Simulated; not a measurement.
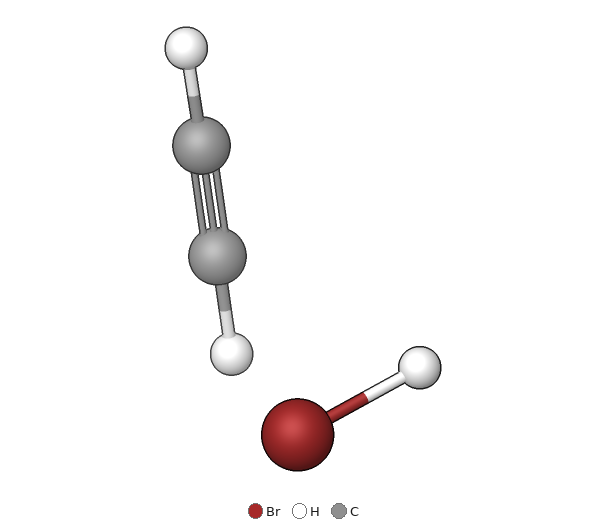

The picture shows the input geometry.

The calculation was set up as follows.

```yaml
crystal:
  periodic: [false, false, false]
  atoms:
    - {symbol: Br, position_ang: [-0.360000, -0.625200, -2.538400]}
    - {symbol: H, position_ang: [0.394000, 0.544600, -2.342100]}
    - {symbol: C, position_ang: [-0.538900, 0.268300, 1.103800]}
    - {symbol: C, position_ang: [0.524400, -0.221600, 1.338600]}
    - {symbol: H, position_ang: [-1.473400, 0.695600, 0.887100]}
    - {symbol: H, position_ang: [1.453900, -0.661600, 1.551000]}
basis:
  gaussian: {orbitals: def2-SVP}
hamiltonian: {xc: pbe, dispersion: d4}
relax: {f_tol: 0.03, max_steps: 250}
```

It was started with:

```sh
dft run in.yaml --threads 2 --pin off --events-out ev --progress --plain --max-ram 5222MiB
```

Result (its end):

```
835 factors; their error is unknown
mean field -72143.39310141 eV, -2651.2207959285 hartree, gradient 1.5e-5 eV, S^2 0.000000; 1 other end points of the search recorded, 0 dependent functions left out
the calculation of the forces begins
reference -72143.39313069 eV, -2651.2207970045 hartree; 25, 25 occupied and 50, 50 virtual orbitals, 835 factors
Total energy: -72143.46895440 eV, -2651.2235834747 hartree
Atom 0 at     0.011084    -0.289014    -2.703851 Å, force     0.001453     0.000580     0.017321 eV/Å
Atom 1 at     0.024918    -0.147352    -1.260557 Å, force    -0.000427    -0.000965    -0.020004 eV/Å
Atom 2 at    -0.568606     0.348660     0.940037 Å, force     0.024086    -0.009257     0.005723 eV/Å
Atom 3 at     0.550445    -0.131398     1.039168 Å, force    -0.022682     0.011019    -0.003823 eV/Å
Atom 4 at    -1.560483     0.775167     0.856120 Å, force     0.012820    -0.006526     0.001966 eV/Å
Atom 5 at     1.542643    -0.555963     1.129083 Å, force    -0.015249     0.005148    -0.001184 eV/Å
Dipole moment:     0.001239     0.043038     0.416330 e Å
```

Run time: the run behind this (6 atoms in its input) took 17 s (wall time) on 2 threads of Intel Xeon Platinum 8259CL. The host was shared, so the time is rough. The program was a development build.
